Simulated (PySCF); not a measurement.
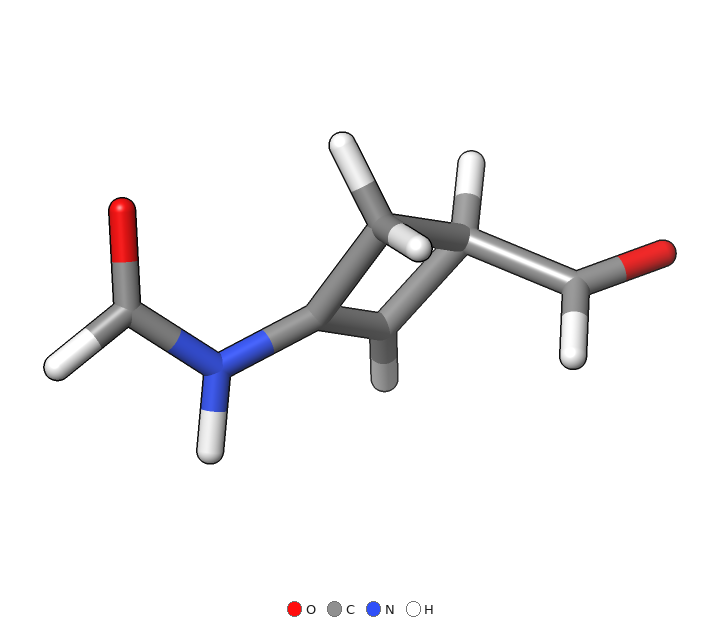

Geometry: an image of a reaction path computed with GFN2-xTB, not a minimum. Method: PBE0/pcSseg-1, gas phase (PySCF 2.14.0).

What is the HOMO energy (Kohn–Sham orbital)?

Answer. −7.14 eV.

What is the dipole moment?

Answer. 4.39 D.

Estimate the LUMO energy (Kohn–Sham orbital).

Answer. −0.99 eV.

The PBE0/pcSseg-1 NMR shielding run behind this (16 atoms in its input) took 50 s (wall time) on one thread (processor not recorded).
